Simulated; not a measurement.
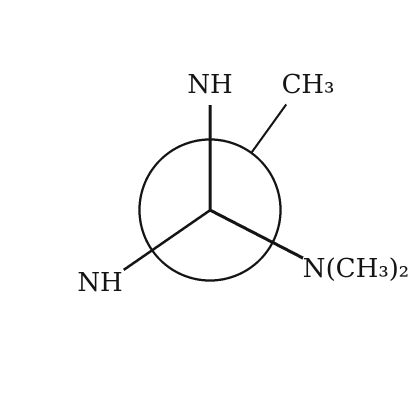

A Newman projection along the Mo–O bond, molybdenum in front; angles are drawn as computed, but eclipsed bonds slightly apart. The species is neutral and a spin singlet. Computed geometry: PBE0-D4/def2-TZVP optimisation. No frequency run is at hand to confirm it as a minimum.

**Which molecule is it?**

C3H11MoN3O, C[O][Mo](=[NH])(=[NH])[N](C)C

**What is the torsion angle from the front N(CH3)2 to the back CH3? The sign is positive where the front bond must turn clockwise to cover the back bond.**

−82°, about perpendicular.

Time and hardware: the PBE0-D4/def2-TZVP relaxation behind this took 49 s (wall time) on one NVIDIA H100 GPU, with 4 threads of AMD EPYC 7R13. Shared host and GPU; development build.
